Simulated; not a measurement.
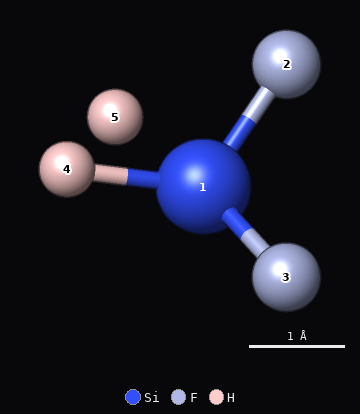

Figure 1. The starting structure (ball-and-stick view, seen at a tilt; atoms are numbered from 1 in the order of the input).

## SiH2F2: molecular dynamics (part 1 of 4)

System: SiH2F2.
Method: RKS PBE0-D4/def2-TZVP.

It belongs to a series of runs on one base structure; here: dynamics from the highest image of the converged band. Figures and captions count atoms from 1; the log counts them from 0 in places.

## Output
```
Engine: dft, aarch64-unknown-linux-gnu
Functional definition: PBE0
  parameter a = 0.25
  parameter kappa = 0.804
  parameter beta = 0.06672455060314922
  exchange = (1 - a)*pbe_x(kappa = kappa, mu = beta*pi^2/3) + a*exact_x
  correlation = pbe_c(beta = beta)
668 factors; their error is unknown
mean field evaluation 1: about -13335.3824 eV, gradient 4.1e1 eV
mean field evaluation 2: about -13332.1368 eV, gradient 6.4e1 eV
mean field evaluation 4: about -13337.7414 eV, gradient 1.6e0 eV
mean field evaluation 8: about -13337.8047 eV, gradient 1.8e-2 eV
mean field -13337.80472911 eV, -490.1552831060 hartree, gradient 6.8e-5 eV, S^2 0.000000; 0 other end points of the search recorded, 0 dependent functions left out
the calculation of the forces begins
reference -13337.80475177 eV, -490.1552839389 hartree; 17, 17 occupied and 94, 94 virtual orbitals, 668 factors
md step     0: t =     0.00 fs  T =   100.0 K  F+E_penalty+E_count = -13337.85656967 eV  E_kin = 0.038778 eV  conserved = -13337.81779167 eV  (25 SCF iters)
these checks for a lower state are left out or cut short: starts, cluster_reference, orbital_swaps, neighbouring_geometries, increment
668 factors; their error is unknown
mean field evaluation 16: about -13337.7514 eV, gradient 2.8e-4 eV
mean field -13337.80428117 eV, -490.1552666444 hartree, gradient 1.3e-5 eV, S^2 0.000000; 0 other end points of the search recorded, 0 dependent functions left out
the calculation of the forces begins
reference -13337.80430381 eV, -490.1552674766 hartree; 17, 17 occupied and 94, 94 virtual orbitals, 668 factors
md step     1: t =     0.50 fs  T =    98.8 K  F+E_penalty+E_count = -13337.85610973 eV  E_kin = 0.038320 eV  conserved = -13337.81779009 eV  (31 SCF iters)
[... from here on the SCF iterations and repeated set-up lines of each step are left out, up to the last step ...]
md step     2: t =     1.00 fs  T =    95.4 K  F+E_penalty+E_count = -13337.85478417 eV  E_kin = 0.037005 eV  conserved = -13337.81777961 eV  (31 SCF iters)
md step     3: t =     1.50 fs  T =    90.3 K  F+E_penalty+E_count = -13337.85276935 eV  E_kin = 0.035008 eV  conserved = -13337.81776177 eV  (30 SCF iters)
md step     4: t =     2.00 fs  T =    84.1 K  F+E_penalty+E_count = -13337.85035606 eV  E_kin = 0.032616 eV  conserved = -13337.81773971 eV  (30 SCF iters)
md step     5: t =     2.50 fs  T =    77.8 K  F+E_penalty+E_count = -13337.84789979 eV  E_kin = 0.030182 eV  conserved = -13337.81771754 eV  (31 SCF iters)
md step     6: t =     3.00 fs  T =    72.4 K  F+E_penalty+E_count = -13337.84575553 eV  E_kin = 0.028056 eV  conserved = -13337.81769962 eV  (31 SCF iters)
md step     7: t =     3.50 fs  T =    68.4 K  F+E_penalty+E_count = -13337.84421056 eV  E_kin = 0.026522 eV  conserved = -13337.81768900 eV  (31 SCF iters)
md step     8: t =     4.00 fs  T =    66.4 K  F+E_penalty+E_count = -13337.84343416 eV  E_kin = 0.025747 eV  conserved = -13337.81768735 eV  (30 SCF iters)
md step     9: t =     4.50 fs  T =    66.4 K  F+E_penalty+E_count = -13337.84345518 eV  E_kin = 0.025762 eV  conserved = -13337.81769364 eV  (29 SCF iters)
md step    10: t =     5.00 fs  T =    68.3 K  F+E_penalty+E_count = -13337.84417722 eV  E_kin = 0.026472 eV  conserved = -13337.81770473 eV  (29 SCF iters)
md step    11: t =     5.50 fs  T =    71.5 K  F+E_penalty+E_count = -13337.84542652 eV  E_kin = 0.027710 eV  conserved = -13337.81771637 eV  (31 SCF iters)
md step    12: t =     6.00 fs  T =    75.5 K  F+E_penalty+E_count = -13337.84702054 eV  E_kin = 0.029297 eV  conserved = -13337.81772377 eV  (30 SCF iters)
md step    13: t =     6.50 fs  T =    80.2 K  F+E_penalty+E_count = -13337.84884230 eV  E_kin = 0.031119 eV  conserved = -13337.81772303 eV  (30 SCF iters)
md step    14: t =     7.00 fs  T =    85.6 K  F+E_penalty+E_count = -13337.85090338 eV  E_kin = 0.033192 eV  conserved = -13337.81771155 eV  (30 SCF iters)
md step    15: t =     7.50 fs  T =    92.1 K  F+E_penalty+E_count = -13337.85338600 eV  E_kin = 0.035698 eV  conserved = -13337.81768830 eV  (30 SCF iters)
md step    16: t =     8.00 fs  T =   100.6 K  F+E_penalty+E_count = -13337.85666038 eV  E_kin = 0.039007 eV  conserved = -13337.81765370 eV  (26 SCF iters)
md step    17: t =     8.50 fs  T =   112.6 K  F+E_penalty+E_count = -13337.86128009 eV  E_kin = 0.043671 eV  conserved = -13337.81760905 eV  (31 SCF iters)
md step    18: t =     9.00 fs  T =   130.0 K  F+E_penalty+E_count = -13337.86796344 eV  E_kin = 0.050407 eV  conserved = -13337.81755597 eV  (31 SCF iters)
md step    19: t =     9.50 fs  T =   154.9 K  F+E_penalty+E_count = -13337.87756968 eV  E_kin = 0.060074 eV  conserved = -13337.81749565 eV  (30 SCF iters)
md step    20: t =    10.00 fs  T =   189.9 K  F+E_penalty+E_count = -13337.89108030 eV  E_kin = 0.073652 eV  conserved = -13337.81742864 eV  (30 SCF iters)
md step    21: t =    10.50 fs  T =   237.9 K  F+E_penalty+E_count = -13337.90959173 eV  E_kin = 0.092237 eV  conserved = -13337.81735452 eV  (31 SCF iters)
md step    22: t =    11.00 fs  T =   301.9 K  F+E_penalty+E_count = -13337.93432478 eV  E_kin = 0.117053 eV  conserved = -13337.81727166 eV  (30 SCF iters)
md step    23: t =    11.50 fs  T =   385.5 K  F+E_penalty+E_count = -13337.96665232 eV  E_kin = 0.149475 eV  conserved = -13337.81717758 eV  (30 SCF iters)
md step    24: t =    12.00 fs  T =   492.7 K  F+E_penalty+E_count = -13338.00814190 eV  E_kin = 0.191072 eV  conserved = -13337.81706951 eV  (30 SCF iters)
md step    25: t =    12.50 fs  T =   628.3 K  F+E_penalty+E_count = -13338.06060472 eV  E_kin = 0.243659 eV  conserved = -13337.81694556 eV  (29 SCF iters)
md step    26: t =    13.00 fs  T =   797.7 K  F+E_penalty+E_count = -13338.12613371 eV  E_kin = 0.309327 eV  conserved = -13337.81680681 eV  (29 SCF iters, 3 dispersion substeps)
md step    27: t =    13.50 fs  T =  1006.9 K  F+E_penalty+E_count = -13338.20710192 eV  E_kin = 0.390442 eV  conserved = -13337.81665998 eV  (29 SCF iters, 3 dispersion substeps)
md step    28: t =    14.00 fs  T =  1262.5 K  F+E_penalty+E_count = -13338.30607856 eV  E_kin = 0.489557 eV  conserved = -13337.81652154 eV  (29 SCF iters, 3 dispersion substeps)
md step    29: t =    14.50 fs  T =  1571.0 K  F+E_penalty+E_count = -13338.42560639 eV  E_kin = 0.609184 eV  conserved = -13337.81642216 eV  (29 SCF iters, 3 dispersion substeps)
md step    30: t =    15.00 fs  T =  1937.6 K  F+E_penalty+E_count = -13338.56778001 eV  E_kin = 0.751371 eV  conserved = -13337.81640943 eV  (29 SCF iters, 3 dispersion substeps)
md step    31: t =    15.50 fs  T =  2364.9 K  F+E_penalty+E_count = -13338.73359028 eV  E_kin = 0.917046 eV  conserved = -13337.81654455 eV  (30 SCF iters, 3 dispersion substeps)
md step    32: t =    16.00 fs  T =  2850.1 K  F+E_penalty+E_count = -13338.92208535 eV  E_kin = 1.105199 eV  conserved = -13337.81688679 eV  (30 SCF iters, 3 dispersion substeps)
md step    33: t =    16.50 fs  T =  3383.6 K  F+E_penalty+E_count = -13339.12956324 eV  E_kin = 1.312099 eV  conserved = -13337.81746382 eV  (30 SCF iters, 3 dispersion substeps)
md step    34: t =    17.00 fs  T =  3948.0 K  F+E_penalty+E_count = -13339.34918726 eV  E_kin = 1.530946 eV  conserved = -13337.81824145 eV  (25 SCF iters, 3 dispersion substeps)
md step    35: t =    17.50 fs  T =  4518.8 K  F+E_penalty+E_count = -13339.57141605 eV  E_kin = 1.752296 eV  conserved = -13337.81912006 eV  (28 SCF iters, 3 dispersion substeps)
md step    36: t =    18.00 fs  T =  5068.2 K  F+E_penalty+E_count = -13339.78532202 eV  E_kin = 1.965358 eV  conserved = -13337.81996417 eV  (28 SCF iters, 3 dispersion substeps)
md step    37: t =    18.50 fs  T =  5569.6 K  F+E_penalty+E_count = -13339.98043021 eV  E_kin = 2.159783 eV  conserved = -13337.82064757 eV  (26 SCF iters, 3 dispersion substeps)
md step    38: t =    19.00 fs  T =  6001.8 K  F+E_penalty+E_count = -13340.14847358 eV  E_kin = 2.327386 eV  conserved = -13337.82108799 eV  (26 SCF iters, 3 dispersion substeps)
md step    39: t =    19.50 fs  T =  6352.3 K  F+E_penalty+E_count = -13340.28455521 eV  E_kin = 2.463294 eV  conserved = -13337.82126073 eV  (26 SCF iters, 3 dispersion substeps)
md step    40: t =    20.00 fs  T =  6617.9 K  F+E_penalty+E_count = -13340.38747364 eV  E_kin = 2.566275 eV  conserved = -13337.82119831 eV  (26 SCF iters, 3 dispersion substeps)
md step    41: t =    20.50 fs  T =  6803.5 K  F+E_penalty+E_count = -13340.45922430 eV  E_kin = 2.638251 eV  conserved = -13337.82097315 eV  (26 SCF iters, 3 dispersion substeps)
md step    42: t =    21.00 fs  T =  6919.5 K  F+E_penalty+E_count = -13340.50393348 eV  E_kin = 2.683258 eV  conserved = -13337.82067500 eV  (26 SCF iters, 3 dispersion substeps)
md step    43: t =    21.50 fs  T =  6978.7 K  F+E_penalty+E_count = -13340.52658421 eV  E_kin = 2.706200 eV  conserved = -13337.82038400 eV  (26 SCF iters, 3 dispersion substeps)
md step    44: t =    22.00 fs  T =  6993.0 K  F+E_penalty+E_count = -13340.53187797 eV  E_kin = 2.711727 eV  conserved = -13337.82015119 eV  (27 SCF iters, 3 dispersion substeps)
md step    45: t =    22.50 fs  T =  6971.6 K  F+E_penalty+E_count = -13340.52344424 eV  E_kin = 2.703455 eV  conserved = -13337.81998956 eV  (26 SCF iters, 3 dispersion substeps)
md step    46: t =    23.00 fs  T =  6920.5 K  F+E_penalty+E_count = -13340.50352478 eV  E_kin = 2.683648 eV  conserved = -13337.81987678 eV  (27 SCF iters, 3 dispersion substeps)
md step    47: t =    23.50 fs  T =  6842.9 K  F+E_penalty+E_count = -13340.47332379 eV  E_kin = 2.653547 eV  conserved = -13337.81977652 eV  (27 SCF iters, 3 dispersion substeps)
md step    48: t =    24.00 fs  T =  6741.4 K  F+E_penalty+E_count = -13340.43383557 eV  E_kin = 2.614171 eV  conserved = -13337.81966477 eV  (27 SCF iters, 3 dispersion substeps)
md step    49: t =    24.50 fs  T =  6619.3 K  F+E_penalty+E_count = -13340.38637142 eV  E_kin = 2.566839 eV  conserved = -13337.81953274 eV  (27 SCF iters, 3 dispersion substeps)
md step    50: t =    25.00 fs  T =  6481.1 K  F+E_penalty+E_count = -13340.33262973 eV  E_kin = 2.513249 eV  conserved = -13337.81938103 eV  (28 SCF iters, 3 dispersion substeps)
md step    51: t =    25.50 fs  T =  6332.0 K  F+E_penalty+E_count = -13340.27463243 eV  E_kin = 2.455415 eV  conserved = -13337.81921781 eV  (27 SCF iters, 3 dispersion substeps)
md step    52: t =    26.00 fs  T =  6177.6 K  F+E_penalty+E_count = -13340.21460513 eV  E_kin = 2.395549 eV  conserved = -13337.81905592 eV  (28 SCF iters, 3 dispersion substeps)
md step    53: t =    26.50 fs  T =  6023.7 K  F+E_penalty+E_count = -13340.15479855 eV  E_kin = 2.335890 eV  conserved = -13337.81890896 eV  (25 SCF iters, 3 dispersion substeps)
md step    54: t =    27.00 fs  T =  5875.8 K  F+E_penalty+E_count = -13340.09728818 eV  E_kin = 2.278499 eV  conserved = -13337.81878873 eV  (27 SCF iters, 3 dispersion substeps)
md step    55: t =    27.50 fs  T =  5738.0 K  F+E_penalty+E_count = -13340.04378946 eV  E_kin = 2.225085 eV  conserved = -13337.81870476 eV  (27 SCF iters, 3 dispersion substeps)
md step    56: t =    28.00 fs  T =  5613.6 K  F+E_penalty+E_count = -13339.99550015 eV  E_kin = 2.176835 eV  conserved = -13337.81866476 eV  (27 SCF iters, 3 dispersion substeps)
md step    57: t =    28.50 fs  T =  5503.9 K  F+E_penalty+E_count = -13339.95297004 eV  E_kin = 2.134296 eV  conserved = -13337.81867452 eV  (26 SCF iters, 3 dispersion substeps)
md step    58: t =    29.00 fs  T =  5408.4 K  F+E_penalty+E_count = -13339.91599193 eV  E_kin = 2.097253 eV  conserved = -13337.81873900 eV  (26 SCF iters, 3 dispersion substeps)
md step    59: t =    29.50 fs  T =  5324.3 K  F+E_penalty+E_count = -13339.88350332 eV  E_kin = 2.064640 eV  conserved = -13337.81886283 eV  (26 SCF iters, 3 dispersion substeps)
md step    60: t =    30.00 fs  T =  5246.5 K  F+E_penalty+E_count = -13339.85353822 eV  E_kin = 2.034491 eV  conserved = -13337.81904679 eV  (26 SCF iters, 3 dispersion substeps)
md step    61: t =    30.50 fs  T =  5168.1 K  F+E_penalty+E_count = -13339.82337035 eV  E_kin = 2.004083 eV  conserved = -13337.81928748 eV  (26 SCF iters, 3 dispersion substeps)
md step    62: t =    31.00 fs  T =  5080.6 K  F+E_penalty+E_count = -13339.78974530 eV  E_kin = 1.970159 eV  conserved = -13337.81958598 eV  (27 SCF iters, 3 dispersion substeps)
md step    63: t =    31.50 fs  T =  4973.6 K  F+E_penalty+E_count = -13339.74859490 eV  E_kin = 1.928649 eV  conserved = -13337.81994623 eV  (27 SCF iters, 3 dispersion substeps)
md step    64: t =    32.00 fs  T =  4833.4 K  F+E_penalty+E_count = -13339.69467040 eV  E_kin = 1.874313 eV  conserved = -13337.82035692 eV  (27 SCF iters, 3 dispersion substeps)
md step    65: t =    32.50 fs  T =  4644.9 K  F+E_penalty+E_count = -13339.62197227 eV  E_kin = 1.801186 eV  conserved = -13337.82078611 eV  (27 SCF iters, 3 dispersion substeps)
md step    66: t =    33.00 fs  T =  4392.7 K  F+E_penalty+E_count = -13339.52458097 eV  E_kin = 1.703403 eV  conserved = -13337.82117786 eV  (27 SCF iters, 3 dispersion substeps)
md step    67: t =    33.50 fs  T =  4064.5 K  F+E_penalty+E_count = -13339.39757116 eV  E_kin = 1.576120 eV  conserved = -13337.82145114 eV  (27 SCF iters, 3 dispersion substeps)
md step    68: t =    34.00 fs  T =  3653.4 K  F+E_penalty+E_count = -13339.23819982 eV  E_kin = 1.416713 eV  conserved = -13337.82148725 eV  (28 SCF iters, 3 dispersion substeps)
md step    69: t =    34.50 fs  T =  3163.1 K  F+E_penalty+E_count = -13339.04771656 eV  E_kin = 1.226585 eV  conserved = -13337.82113107 eV  (28 SCF iters, 3 dispersion substeps)
md step    70: t =    35.00 fs  T =  2613.6 K  F+E_penalty+E_count = -13338.83373274 eV  E_kin = 1.013500 eV  conserved = -13337.82023239 eV  (30 SCF iters, 3 dispersion substeps)
md step    71: t =    35.50 fs  T =  2046.7 K  F+E_penalty+E_count = -13338.61239993 eV  E_kin = 0.793669 eV  conserved = -13337.81873078 eV  (29 SCF iters, 3 dispersion substeps)
md step    72: t =    36.00 fs  T =  1527.2 K  F+E_penalty+E_count = -13338.40899271 eV  E_kin = 0.592205 eV  conserved = -13337.81678820 eV  (26 SCF iters, 3 dispersion substeps)
md step    73: t =    36.50 fs  T =  1135.0 K  F+E_penalty+E_count = -13338.25499972 eV  E_kin = 0.440123 eV  conserved = -13337.81487648 eV  (29 SCF iters, 3 dispersion substeps)
md step    74: t =    37.00 fs  T =   946.3 K  F+E_penalty+E_count = -13338.18063439 eV  E_kin = 0.366955 eV  conserved = -13337.81367956 eV  (29 SCF iters, 3 dispersion substeps)
md step    75: t =    37.50 fs  T =  1007.6 K  F+E_penalty+E_count = -13338.20447341 eV  E_kin = 0.390716 eV  conserved = -13337.81375747 eV  (29 SCF iters, 3 dispersion substeps)
md step    76: t =    38.00 fs  T =  1315.4 K  F+E_penalty+E_count = -13338.32524879 eV  E_kin = 0.510076 eV  conserved = -13337.81517248 eV  (28 SCF iters, 3 dispersion substeps)
md step    77: t =    38.50 fs  T =  1814.7 K  F+E_penalty+E_count = -13338.52110376 eV  E_kin = 0.703687 eV  conserved = -13337.81741654 eV  (27 SCF iters, 3 dispersion substeps)
md step    78: t =    39.00 fs  T =  2417.6 K  F+E_penalty+E_count = -13338.75721666 eV  E_kin = 0.937491 eV  conserved = -13337.81972535 eV  (28 SCF iters, 3 dispersion substeps)
md step    79: t =    39.50 fs  T =  3032.0 K  F+E_penalty+E_count = -13338.99723825 eV  E_kin = 1.175744 eV  conserved = -13337.82149382 eV  (28 SCF iters, 3 dispersion substeps)
md step    80: t =    40.00 fs  T =  3584.6 K  F+E_penalty+E_count = -13339.21251898 eV  E_kin = 1.390042 eV  conserved = -13337.82247683 eV  (28 SCF iters, 3 dispersion substeps)
md step    81: t =    40.50 fs  T =  4031.6 K  F+E_penalty+E_count = -13339.38609626 eV  E_kin = 1.563367 eV  conserved = -13337.82272960 eV  (28 SCF iters, 3 dispersion substeps)
md step    82: t =    41.00 fs  T =  4357.2 K  F+E_penalty+E_count = -13339.51210149 eV  E_kin = 1.689642 eV  conserved = -13337.82245972 eV  (27 SCF iters, 3 dispersion substeps)
md step    83: t =    41.50 fs  T =  4566.6 K  F+E_penalty+E_count = -13339.59274845 eV  E_kin = 1.770854 eV  conserved = -13337.82189474 eV  (28 SCF iters, 3 dispersion substeps)
md step    84: t =    42.00 fs  T =  4677.3 K  F+E_penalty+E_count = -13339.63495635 eV  E_kin = 1.813746 eV  conserved = -13337.82121065 eV  (28 SCF iters, 3 dispersion substeps)
md step    85: t =    42.50 fs  T =  4712.2 K  F+E_penalty+E_count = -13339.64783194 eV  E_kin = 1.827307 eV  conserved = -13337.82052485 eV  (28 SCF iters, 3 dispersion substeps)
md step    86: t =    43.00 fs  T =  4696.2 K  F+E_penalty+E_count = -13339.64100727 eV  E_kin = 1.821094 eV  conserved = -13337.81991355 eV  (28 SCF iters, 3 dispersion substeps)
md step    87: t =    43.50 fs  T =  4651.2 K  F+E_penalty+E_count = -13339.62307888 eV  E_kin = 1.803660 eV  conserved = -13337.81941840 eV  (28 SCF iters, 3 dispersion substeps)
md step    88: t =    44.00 fs  T =  4593.8 K  F+E_penalty+E_count = -13339.60038650 eV  E_kin = 1.781367 eV  conserved = -13337.81901978 eV  (28 SCF iters, 3 dispersion substeps)
md step    89: t =    44.50 fs  T =  4536.8 K  F+E_penalty+E_count = -13339.57798312 eV  E_kin = 1.759274 eV  conserved = -13337.81870924 eV  (28 SCF iters, 3 dispersion substeps)
md step    90: t =    45.00 fs  T =  4491.6 K  F+E_penalty+E_count = -13339.56025001 eV  E_kin = 1.741754 eV  conserved = -13337.81849585 eV  (27 SCF iters, 3 dispersion substeps)
md step    91: t =    45.50 fs  T =  4466.1 K  F+E_penalty+E_count = -13339.55022975 eV  E_kin = 1.731862 eV  conserved = -13337.81836776 eV  (25 SCF iters, 3 dispersion substeps)
md step    92: t =    46.00 fs  T =  4464.7 K  F+E_penalty+E_count = -13339.54961739 eV  E_kin = 1.731310 eV  conserved = -13337.81830691 eV  (27 SCF iters, 3 dispersion substeps)
md step    93: t =    46.50 fs  T =  4489.1 K  F+E_penalty+E_count = -13339.55908822 eV  E_kin = 1.740794 eV  conserved = -13337.81829415 eV  (28 SCF iters, 3 dispersion substeps)
md step    94: t =    47.00 fs  T =  4539.5 K  F+E_penalty+E_count = -13339.57862887 eV  E_kin = 1.760320 eV  conserved = -13337.81830917 eV  (28 SCF iters, 3 dispersion substeps)
md step    95: t =    47.50 fs  T =  4614.8 K  F+E_penalty+E_count = -13339.60786443 eV  E_kin = 1.789534 eV  conserved = -13337.81833001 eV  (27 SCF iters, 3 dispersion substeps)
md step    96: t =    48.00 fs  T =  4714.2 K  F+E_penalty+E_count = -13339.64639508 eV  E_kin = 1.828060 eV  conserved = -13337.81833532 eV  (27 SCF iters, 3 dispersion substeps)
md step    97: t =    48.50 fs  T =  4837.3 K  F+E_penalty+E_count = -13339.69411177 eV  E_kin = 1.875802 eV  conserved = -13337.81830960 eV  (27 SCF iters, 3 dispersion substeps)
md step    98: t =    49.00 fs  T =  4985.2 K  F+E_penalty+E_count = -13339.75141465 eV  E_kin = 1.933164 eV  conserved = -13337.81825021 eV  (26 SCF iters, 3 dispersion substeps)
md step    99: t =    49.50 fs  T =  5160.3 K  F+E_penalty+E_count = -13339.81923080 eV  E_kin = 2.001056 eV  conserved = -13337.81817456 eV  (26 SCF iters, 3 dispersion substeps)
md step   100: t =    50.00 fs  T =  5365.4 K  F+E_penalty+E_count = -13339.89873435 eV  E_kin = 2.080612 eV  conserved = -13337.81812197 eV  (26 SCF iters, 3 dispersion substeps)
md step   101: t =    50.50 fs  T =  5602.6 K  F+E_penalty+E_count = -13339.99073787 eV  E_kin = 2.172589 eV  conserved = -13337.81814851 eV  (26 SCF iters, 3 dispersion substeps)
md step   102: t =    51.00 fs  T =  5870.6 K  F+E_penalty+E_count = -13340.09482978 eV  E_kin = 2.276518 eV  conserved = -13337.81831184 eV  (26 SCF iters, 3 dispersion substeps)
md step   103: t =    51.50 fs  T =  6162.9 K  F+E_penalty+E_count = -13340.20848228 eV  E_kin = 2.389833 eV  conserved = -13337.81864953 eV  (25 SCF iters, 3 dispersion substeps)
md step   104: t =    52.00 fs  T =  6466.5 K  F+E_penalty+E_count = -13340.32671817 eV  E_kin = 2.507564 eV  conserved = -13337.81915450 eV  (26 SCF iters, 3 dispersion substeps)
md step   105: t =    52.50 fs  T =  6764.4 K  F+E_penalty+E_count = -13340.44289873 eV  E_kin = 2.623094 eV  conserved = -13337.81980516 eV  (26 SCF iters, 3 dispersion substeps)
md step   106: t =    53.00 fs  T =  7034.5 K  F+E_penalty+E_count = -13340.54843582 eV  E_kin = 2.727842 eV  conserved = -13337.82059348 eV  (26 SCF iters, 3 dispersion substeps)
md step   107: t =    53.50 fs  T =  7247.9 K  F+E_penalty+E_count = -13340.63205941 eV  E_kin = 2.810580 eV  conserved = -13337.82147949 eV  (26 SCF iters, 3 dispersion substeps)
md step   108: t =    54.00 fs  T =  7372.1 K  F+E_penalty+E_count = -13340.68118586 eV  E_kin = 2.858770 eV  conserved = -13337.82241576 eV  (26 SCF iters, 3 dispersion substeps)
```

Timing: the PBE0-D4/def2-TZVP dynamics run behind this (5 atoms in its input) took 3.8 min (wall time) on 2 threads of Arm Neoverse V1, with a peak memory of 0.19 GiB. Launch command: `dft run input.yaml --threads 2 --pin off --max-ram 3072MiB --backend cpu --events-out ev --progress --plain --runs-dir out`. The host was shared with other jobs. The program was a development build.
